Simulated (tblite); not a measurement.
# Geometry relaxation, with input and output: C$_{6}$H$_{7}$B (part 1 of 2)

The run: geometry relaxation of C$_{6}$H$_{7}$B. Method and program: GFN2-xTB geometry optimisation, gas phase (tblite 0.8.0).

It belongs to a series of runs on one base structure; here: C-C bond made double.

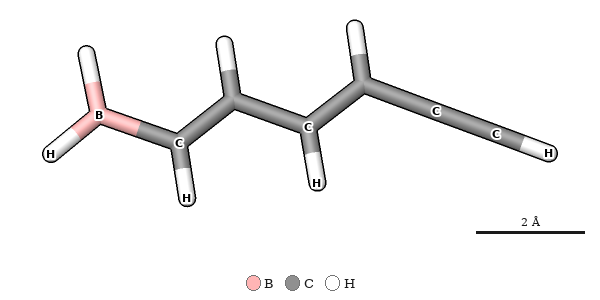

The structure as given in the input (stick view, seen at a tilt).

## Key numbers

- outcome: converged
- total energy: −476.5284 eV
- hardware: 1 CPU thread, shared host
- peak memory: 0.18 GiB

## Input file
```
{"job": {"kind": "relax", "xc": "GFN2-xTB", "basis": "xTB"}, "charge": 0, "multiplicity": 1}
B      3.319000    -0.334500    -0.158400
C      1.805200    -0.514600    -0.568400
C      0.841300     0.111100     0.094000
C     -0.576700    -0.063200    -0.305700
C     -1.555600     0.560000     0.357900
C     -2.932900     0.375000    -0.036700
C     -4.078600     0.223500    -0.359400
H      3.618000     0.385600     0.740400
H      4.158400    -0.910100    -0.751000
H      1.579100    -1.183700    -1.380000
H      1.067000     0.775500     0.915100
H     -0.821300    -0.735700    -1.121000
H     -1.337700     1.227400     1.186800
H     -5.085800     0.083100    -0.640900
```

The first line tells a small driver script what to run in tblite; the rest is the geometry in Å.

Command:
```bash
OMP_NUM_THREADS=1 python <driver script> task.json out
```

## What the program printed
```
step      E/eV     max force
  0    -476.36588    2.398
  1    -476.46055    2.291
  2    -476.46556    2.673
  3    -476.50879    0.403
  4    -476.51661    0.240
  5    -476.52218    0.194
  6    -476.52383    0.135
  7    -476.52584    0.103
  8    -476.52686    0.087
  9    -476.52722    0.040
 10    -476.52731    0.031
 11    -476.52736    0.025
 12    -476.52743    0.023
 13    -476.52749    0.026
 14    -476.52753    0.016
 15    -476.52756    0.015
 16    -476.52759    0.016
 17    -476.52764    0.025
 18    -476.52771    0.029
 19    -476.52776    0.020
 20    -476.52781    0.021
 21    -476.52785    0.023
 22    -476.52789    0.022
 23    -476.52793    0.018
 24    -476.52797    0.015
 25    -476.52800    0.015
 26    -476.52803    0.017
 27    -476.52806    0.016
 28    -476.52809    0.015
 29    -476.52812    0.017
 30    -476.52816    0.019
 31    -476.52819    0.019
 32    -476.52821    0.011
 33    -476.52822    0.010
 34    -476.52823    0.011
 35    -476.52824    0.014
 36    -476.52826    0.016
 37    -476.52828    0.012
 38    -476.52830    0.014
 39    -476.52831    0.014
 40    -476.52833    0.013
 41    -476.52835    0.015
 42    -476.52837    0.011
 43    -476.52838    0.011
 44    -476.52840    0.009
```

## Trajectory as extended XYZ (Å, eV, eV/Å), 34 of the 45 frames kept, from step=0 to step=44
```
14
Properties=species:S:1:pos:R:3:forces:R:3 step=0 energy=-476.36588
B     3.3190   -0.3345   -0.1584   -0.4950   0.0130  -0.0990
C     1.8052   -0.5146   -0.5684    2.3760  -0.1310   0.2980
C     0.8413    0.1111    0.0940   -2.1800  -0.1110  -0.6010
C    -0.5767   -0.0632   -0.3057    1.1970   0.2450   0.7350
C    -1.5556    0.5600    0.3579   -1.3980  -0.1150  -0.4360
C    -2.9329    0.3750   -0.0367    1.3040   0.3400   0.6000
C    -4.0786    0.2235   -0.3594   -0.3070  -0.0440  -0.0660
H     3.6180    0.3856    0.7404   -0.1640  -0.2880  -0.3560
H     4.1584   -0.9101   -0.7510   -0.1310   0.1030   0.1180
H     1.5791   -1.1837   -1.3800   -0.2950  -0.0450  -0.1600
H     1.0670    0.7755    0.9151   -0.1440  -0.0140  -0.0230
H    -0.8213   -0.7357   -1.1210    0.2330   0.1250   0.0890
H    -1.3377    1.2274    1.1868   -0.2230  -0.1050  -0.1400
H    -5.0858    0.0831   -0.6409    0.2250   0.0280   0.0410
14
Properties=species:S:1:pos:R:3:forces:R:3 step=1 energy=-476.46055
B     3.3119   -0.3343   -0.1598    0.1340   0.0310   0.0170
C     1.8391   -0.5165   -0.5642   -0.2340   0.3090   0.4990
C     0.8102    0.1095    0.0855    0.6160  -0.4010  -0.5660
C    -0.5596   -0.0597   -0.2952   -0.3190  -0.0080   0.1740
C    -1.5756    0.5584    0.3517    0.2190   0.0070  -0.0640
C    -2.9143    0.3799   -0.0281   -1.9650  -0.1470  -0.3970
C    -4.0830    0.2228   -0.3604    2.1810   0.2920   0.6370
H     3.6157    0.3815    0.7354   -0.1470  -0.2060  -0.2580
H     4.1565   -0.9086   -0.7493   -0.1300   0.1010   0.1120
H     1.5749   -1.1843   -1.3823   -0.0350   0.1300   0.0910
H     1.0650    0.7753    0.9148   -0.3170  -0.2000  -0.2740
H    -0.8180   -0.7339   -1.1197    0.3280   0.2610   0.2790
H    -1.3409    1.2259    1.1848   -0.2990  -0.1650  -0.2270
H    -5.0826    0.0835   -0.6403   -0.0300  -0.0040  -0.0220
14
Properties=species:S:1:pos:R:3:forces:R:3 step=3 energy=-476.50879
B     3.3143   -0.3336   -0.1596    0.0290  -0.0030  -0.0170
C     1.8395   -0.5122   -0.5551    0.2320  -0.2500  -0.1860
C     0.8184    0.1025    0.0743   -0.2420   0.1570   0.0990
C    -0.5651   -0.0596   -0.2902    0.1230  -0.0790   0.0390
C    -1.5762    0.5578    0.3486   -0.0260   0.0550   0.0140
C    -2.9225    0.3817   -0.0264    0.0760   0.0840   0.1220
C    -4.0700    0.2245   -0.3563   -0.0420  -0.0070   0.0060
H     3.6121    0.3765    0.7291   -0.0700  -0.0700  -0.0910
H     4.1534   -0.9062   -0.7466   -0.0450   0.0340   0.0390
H     1.5739   -1.1809   -1.3798    0.0390   0.1800   0.1770
H     1.0572    0.7704    0.9080   -0.2560  -0.1790  -0.2540
H    -0.8101   -0.7279   -1.1135    0.1960   0.1000   0.0960
H    -1.3485    1.2222    1.1795   -0.2430  -0.0590  -0.1030
H    -5.0770    0.0843   -0.6390    0.2270   0.0360   0.0580
14
Properties=species:S:1:pos:R:3:forces:R:3 step=4 energy=-476.51661
B     3.3151   -0.3335   -0.1598   -0.0130  -0.0250  -0.0410
C     1.8426   -0.5152   -0.5567   -0.0050   0.0190   0.0820
C     0.8164    0.1039    0.0743   -0.0030  -0.0930  -0.1410
C    -0.5644   -0.0608   -0.2891    0.0870   0.0000   0.0870
C    -1.5765    0.5586    0.3484   -0.0010  -0.0150  -0.0470
C    -2.9217    0.3833   -0.0241   -0.0930   0.0440   0.0500
C    -4.0699    0.2245   -0.3559    0.2240   0.0310   0.0810
H     3.6106    0.3749    0.7269   -0.0510  -0.0250  -0.0370
H     4.1523   -0.9054   -0.7457    0.0020   0.0080   0.0110
H     1.5744   -1.1777   -1.3768    0.0090   0.0550   0.0340
H     1.0524    0.7670    0.9033   -0.1920  -0.0530  -0.0980
H    -0.8061   -0.7256   -1.1112    0.1530   0.0250   0.0130
H    -1.3531    1.2208    1.1773   -0.1940   0.0110  -0.0150
H    -5.0727    0.0850   -0.6380    0.0770   0.0170   0.0190
14
Properties=species:S:1:pos:R:3:forces:R:3 step=5 energy=-476.52218
B     3.3157   -0.3339   -0.1608   -0.0350  -0.0270  -0.0320
C     1.8451   -0.5162   -0.5545   -0.0490   0.0220   0.0340
C     0.8157    0.1018    0.0695    0.0310  -0.0440  -0.0200
C    -0.5627   -0.0615   -0.2855    0.0090  -0.0160  -0.0130
C    -1.5775    0.5585    0.3465    0.0880  -0.0130  -0.0020
C    -2.9207    0.3861   -0.0202   -0.0830   0.0060  -0.0010
C    -4.0666    0.2249   -0.3543    0.1800   0.0270   0.0660
H     3.6079    0.3724    0.7237   -0.0200   0.0330   0.0330
H     4.1512   -0.9043   -0.7444    0.0520  -0.0290  -0.0300
H     1.5747   -1.1740   -1.3738    0.0100  -0.0290  -0.0490
H     1.0438    0.7630    0.8971   -0.1200   0.0360   0.0130
H    -0.7990   -0.7227   -1.1085    0.0890  -0.0460  -0.0590
H    -1.3615    1.2195    1.1747   -0.1310   0.0720   0.0610
H    -5.0668    0.0860   -0.6365   -0.0220   0.0070  -0.0020
14
Properties=species:S:1:pos:R:3:forces:R:3 step=7 energy=-476.52584
B     3.3149   -0.3354   -0.1627    0.0260  -0.0020   0.0130
C     1.8450   -0.5174   -0.5534    0.0030  -0.0180  -0.0380
C     0.8156    0.0995    0.0673   -0.0060   0.0110   0.0540
C    -0.5607   -0.0637   -0.2852   -0.0340   0.0000  -0.0360
C    -1.5742    0.5586    0.3462    0.0240  -0.0010   0.0210
C    -2.9184    0.3889   -0.0163    0.1020  -0.0070   0.0000
C    -4.0615    0.2257   -0.3515   -0.0860  -0.0080  -0.0130
H     3.6048    0.3725    0.7233   -0.0180   0.0110   0.0070
H     4.1533   -0.9052   -0.7454    0.0220  -0.0140  -0.0180
H     1.5757   -1.1730   -1.3744    0.0020  -0.0460  -0.0540
H     1.0312    0.7626    0.8939   -0.0380   0.0680   0.0680
H    -0.7892   -0.7236   -1.1103    0.0210  -0.0590  -0.0670
H    -1.3746    1.2228    1.1764   -0.0340   0.0500   0.0460
H    -5.0626    0.0873   -0.6351    0.0150   0.0150   0.0170
14
Properties=species:S:1:pos:R:3:forces:R:3 step=8 energy=-476.52686
B     3.3150   -0.3361   -0.1632    0.0370   0.0010   0.0160
C     1.8446   -0.5182   -0.5539    0.0100  -0.0100  -0.0270
C     0.8154    0.0989    0.0679   -0.0010   0.0090   0.0360
C    -0.5605   -0.0645   -0.2861   -0.0010  -0.0140  -0.0440
C    -1.5721    0.5586    0.3467   -0.0450   0.0220   0.0380
C    -2.9167    0.3895   -0.0154    0.0840  -0.0180  -0.0150
C    -4.0601    0.2261   -0.3504   -0.0810  -0.0070  -0.0130
H     3.6035    0.3731    0.7236   -0.0190  -0.0060  -0.0130
H     4.1548   -0.9060   -0.7462    0.0000   0.0020  -0.0010
H     1.5761   -1.1740   -1.3761   -0.0010  -0.0280  -0.0290
H     1.0260    0.7643    0.8947   -0.0130   0.0460   0.0510
H    -0.7854   -0.7256   -1.1128    0.0030  -0.0260  -0.0270
H    -1.3799    1.2254    1.1783    0.0030   0.0110   0.0060
H    -5.0613    0.0881   -0.6344    0.0240   0.0170   0.0210
14
Properties=species:S:1:pos:R:3:forces:R:3 step=9 energy=-476.52722
B     3.3155   -0.3364   -0.1632    0.0160  -0.0030   0.0060
C     1.8444   -0.5184   -0.5544    0.0230  -0.0070  -0.0140
C     0.8155    0.0987    0.0687   -0.0060   0.0090   0.0190
C    -0.5603   -0.0650   -0.2873   -0.0240   0.0240   0.0110
C    -1.5720    0.5590    0.3477    0.0000  -0.0160  -0.0110
C    -2.9157    0.3891   -0.0157    0.0240  -0.0210  -0.0240
C    -4.0598    0.2262   -0.3499   -0.0300   0.0000   0.0010
H     3.6027    0.3733    0.7237   -0.0160  -0.0100  -0.0160
H     4.1555   -0.9063   -0.7467   -0.0050   0.0080   0.0060
H     1.5763   -1.1750   -1.3774    0.0000  -0.0050  -0.0020
H     1.0239    0.7659    0.8961   -0.0090   0.0160   0.0200
H    -0.7841   -0.7270   -1.1144   -0.0020  -0.0080  -0.0070
H    -1.3817    1.2267    1.1793    0.0140  -0.0020  -0.0060
H    -5.0609    0.0886   -0.6338    0.0150   0.0140   0.0180
14
Properties=species:S:1:pos:R:3:forces:R:3 step=11 energy=-476.52736
B     3.3161   -0.3366   -0.1630   -0.0080  -0.0060  -0.0050
C     1.8447   -0.5184   -0.5548   -0.0040   0.0060   0.0070
C     0.8156    0.0989    0.0695    0.0040   0.0000  -0.0020
C    -0.5607   -0.0645   -0.2875    0.0120   0.0010   0.0010
C    -1.5722    0.5587    0.3477    0.0030  -0.0070  -0.0080
C    -2.9153    0.3880   -0.0171   -0.0060  -0.0150  -0.0190
C    -4.0602    0.2264   -0.3495    0.0120   0.0060   0.0120
H     3.6021    0.3732    0.7233   -0.0090  -0.0010  -0.0030
H     4.1555   -0.9062   -0.7466    0.0050   0.0020   0.0010
H     1.5763   -1.1755   -1.3777    0.0020   0.0060   0.0090
H     1.0236    0.7669    0.8974   -0.0100  -0.0030   0.0000
H    -0.7842   -0.7274   -1.1148    0.0040   0.0080   0.0090
H    -1.3811    1.2267    1.1792    0.0040  -0.0080  -0.0120
H    -5.0607    0.0892   -0.6331   -0.0090   0.0100   0.0090
14
Properties=species:S:1:pos:R:3:forces:R:3 step=12 energy=-476.52743
B     3.3162   -0.3369   -0.1631   -0.0140  -0.0030  -0.0060
C     1.8449   -0.5182   -0.5548   -0.0100   0.0050   0.0100
C     0.8158    0.0991    0.0698    0.0020   0.0020  -0.0040
C    -0.5605   -0.0642   -0.2876    0.0140  -0.0030   0.0020
C    -1.5725    0.5583    0.3475    0.0180  -0.0090  -0.0120
C    -2.9149    0.3870   -0.0184   -0.0050  -0.0080  -0.0090
C    -4.0604    0.2266   -0.3490    0.0100   0.0050   0.0090
H     3.6014    0.3729    0.7228   -0.0040   0.0050   0.0060
H     4.1556   -0.9060   -0.7464    0.0100  -0.0030  -0.0030
H     1.5763   -1.1754   -1.3775    0.0000   0.0070   0.0080
H     1.0229    0.7672    0.8979   -0.0060  -0.0060  -0.0040
H    -0.7841   -0.7273   -1.1146    0.0050   0.0050   0.0040
H    -1.3807    1.2264    1.1786   -0.0020  -0.0040  -0.0070
H    -5.0607    0.0899   -0.6324   -0.0190   0.0070   0.0050
14
Properties=species:S:1:pos:R:3:forces:R:3 step=13 energy=-476.52749
B     3.3161   -0.3373   -0.1633   -0.0110   0.0010  -0.0030
C     1.8449   -0.5180   -0.5546   -0.0080   0.0020   0.0080
C     0.8159    0.0992    0.0701    0.0010   0.0040  -0.0040
C    -0.5600   -0.0641   -0.2877    0.0110  -0.0070   0.0010
C    -1.5724    0.5578    0.3471    0.0210  -0.0080  -0.0140
C    -2.9143    0.3858   -0.0197   -0.0010  -0.0020   0.0010
C    -4.0605    0.2269   -0.3484    0.0010   0.0030   0.0050
H     3.6005    0.3728    0.7224    0.0010   0.0080   0.0100
H     4.1559   -0.9058   -0.7464    0.0100  -0.0050  -0.0050
H     1.5764   -1.1752   -1.3772   -0.0030   0.0060   0.0060
H     1.0218    0.7675    0.8983    0.0010  -0.0060  -0.0040
H    -0.7835   -0.7271   -1.1144    0.0060  -0.0010  -0.0030
H    -1.3807    1.2261    1.1780   -0.0060  -0.0020  -0.0030
H    -5.0609    0.0908   -0.6314   -0.0200   0.0060   0.0040
14
Properties=species:S:1:pos:R:3:forces:R:3 step=15 energy=-476.52756
B     3.3158   -0.3376   -0.1636    0.0070   0.0060   0.0040
C     1.8448   -0.5178   -0.5541    0.0050  -0.0030   0.0020
C     0.8162    0.0997    0.0704    0.0010   0.0020  -0.0010
C    -0.5589   -0.0644   -0.2880   -0.0010  -0.0080  -0.0040
C    -1.5716    0.5570    0.3461   -0.0010  -0.0010  -0.0080
C    -2.9134    0.3843   -0.0213   -0.0010   0.0030   0.0060
C    -4.0607    0.2275   -0.3472   -0.0100   0.0010   0.0000
H     3.5993    0.3729    0.7224    0.0030   0.0040   0.0060
H     4.1567   -0.9058   -0.7465   -0.0010   0.0000   0.0000
H     1.5763   -1.1748   -1.3767   -0.0080   0.0020   0.0010
H     1.0203    0.7677    0.8989    0.0100  -0.0020   0.0010
H    -0.7824   -0.7272   -1.1145    0.0070  -0.0080  -0.0110
H    -1.3812    1.2257    1.1770   -0.0050  -0.0030  -0.0040
H    -5.0618    0.0924   -0.6299   -0.0060   0.0070   0.0080
14
Properties=species:S:1:pos:R:3:forces:R:3 step=16 energy=-476.52759
B     3.3159   -0.3376   -0.1636    0.0130   0.0060   0.0060
C     1.8448   -0.5178   -0.5538    0.0100  -0.0030  -0.0020
C     0.8163    0.0999    0.0704    0.0020  -0.0010   0.0010
C    -0.5584   -0.0648   -0.2882   -0.0060  -0.0050  -0.0060
C    -1.5712    0.5567    0.3454   -0.0130   0.0010  -0.0030
C    -2.9133    0.3838   -0.0218   -0.0050   0.0030   0.0050
C    -4.0610    0.2277   -0.3468   -0.0090   0.0010  -0.0010
H     3.5990    0.3731    0.7226    0.0040   0.0010   0.0020
H     4.1570   -0.9059   -0.7465   -0.0060   0.0030   0.0040
H     1.5760   -1.1745   -1.3764   -0.0070   0.0000  -0.0010
H     1.0200    0.7677    0.8991    0.0110   0.0010   0.0030
H    -0.7818   -0.7274   -1.1149    0.0080  -0.0090  -0.0110
H    -1.3815    1.2254    1.1765   -0.0030  -0.0040  -0.0060
H    -5.0625    0.0932   -0.6291    0.0020   0.0070   0.0100
14
Properties=species:S:1:pos:R:3:forces:R:3 step=17 energy=-476.52764
B     3.3161   -0.3374   -0.1635    0.0160   0.0050   0.0080
C     1.8450   -0.5178   -0.5534    0.0130  -0.0020  -0.0060
C     0.8166    0.1002    0.0705    0.0010  -0.0070   0.0030
C    -0.5578   -0.0655   -0.2887   -0.0100   0.0010  -0.0080
C    -1.5709    0.5561    0.3442   -0.0250   0.0010   0.0020
C    -2.9132    0.3831   -0.0224   -0.0100   0.0030   0.0010
C    -4.0616    0.2281   -0.3461   -0.0050   0.0010   0.0000
H     3.5986    0.3735    0.7231    0.0050  -0.0030  -0.0030
H     4.1574   -0.9059   -0.7465   -0.0100   0.0080   0.0080
H     1.5754   -1.1741   -1.3760   -0.0030  -0.0030  -0.0020
H     1.0200    0.7677    0.8995    0.0090   0.0020   0.0020
H    -0.7807   -0.7280   -1.1157    0.0090  -0.0090  -0.0090
H    -1.3819    1.2249    1.1756    0.0000  -0.0060  -0.0090
H    -5.0636    0.0946   -0.6276    0.0090   0.0070   0.0120
14
Properties=species:S:1:pos:R:3:forces:R:3 step=19 energy=-476.52776
B     3.3173   -0.3365   -0.1628    0.0010  -0.0010   0.0060
C     1.8461   -0.5177   -0.5524    0.0020   0.0050  -0.0090
C     0.8174    0.1006    0.0708   -0.0030  -0.0140   0.0050
C    -0.5567   -0.0672   -0.2904   -0.0070   0.0100  -0.0070
C    -1.5710    0.5542    0.3409   -0.0180  -0.0050   0.0070
C    -2.9137    0.3814   -0.0241   -0.0110   0.0040  -0.0040
C    -4.0635    0.2294   -0.3442    0.0010   0.0030   0.0010
H     3.5981    0.3744    0.7243    0.0100  -0.0040  -0.0060
H     4.1579   -0.9055   -0.7461   -0.0050   0.0100   0.0100
H     1.5736   -1.1730   -1.3750    0.0140  -0.0070  -0.0040
H     1.0208    0.7675    0.9005   -0.0010   0.0010  -0.0040
H    -0.7774   -0.7299   -1.1182    0.0110  -0.0020   0.0020
H    -1.3829    1.2230    1.1724    0.0030  -0.0040  -0.0080
H    -5.0666    0.0988   -0.6229    0.0040   0.0040   0.0100
14
Properties=species:S:1:pos:R:3:forces:R:3 step=20 energy=-476.52781
B     3.3177   -0.3362   -0.1624   -0.0090  -0.0020   0.0030
C     1.8465   -0.5176   -0.5522   -0.0050   0.0050  -0.0060
C     0.8176    0.1005    0.0710   -0.0060  -0.0110   0.0030
C    -0.5566   -0.0675   -0.2911   -0.0020   0.0080  -0.0030
C    -1.5715    0.5534    0.3398   -0.0040  -0.0070   0.0040
C    -2.9142    0.3809   -0.0247   -0.0060   0.0040  -0.0030
C    -4.0643    0.2299   -0.3436    0.0000   0.0040   0.0010
H     3.5982    0.3747    0.7246    0.0110  -0.0020  -0.0020
H     4.1579   -0.9051   -0.7458    0.0010   0.0070   0.0070
H     1.5733   -1.1728   -1.3747    0.0190  -0.0070  -0.0040
H     1.0212    0.7674    0.9007   -0.0050  -0.0020  -0.0070
H    -0.7760   -0.7307   -1.1190    0.0090   0.0010   0.0050
H    -1.3831    1.2222    1.1711    0.0020  -0.0010  -0.0030
H    -5.0676    0.1004   -0.6209   -0.0060   0.0020   0.0060
14
Properties=species:S:1:pos:R:3:forces:R:3 step=21 energy=-476.52785
B     3.3180   -0.3360   -0.1620   -0.0140  -0.0020   0.0010
C     1.8468   -0.5174   -0.5522   -0.0100   0.0040  -0.0020
C     0.8176    0.1001    0.0712   -0.0060  -0.0050  -0.0010
C    -0.5565   -0.0676   -0.2918    0.0020   0.0030   0.0010
C    -1.5720    0.5526    0.3390    0.0090  -0.0060   0.0010
C    -2.9145    0.3806   -0.0253   -0.0010   0.0040  -0.0010
C    -4.0649    0.2304   -0.3431   -0.0030   0.0030   0.0010
H     3.5986    0.3748    0.7247    0.0110   0.0010   0.0010
H     4.1580   -0.9046   -0.7453    0.0060   0.0030   0.0030
H     1.5735   -1.1727   -1.3745    0.0220  -0.0060  -0.0040
H     1.0213    0.7673    0.9008   -0.0070  -0.0040  -0.0070
H    -0.7746   -0.7313   -1.1196    0.0050   0.0020   0.0050
H    -1.3833    1.2216    1.1700    0.0010   0.0020   0.0010
H    -5.0684    0.1017   -0.6192   -0.0150   0.0000   0.0030
```

The GFN2-xTB geometry optimisation behind this (14 atoms in its input) took 0.33 s on one thread of Arm Neoverse N1. The machine was shared with other jobs.
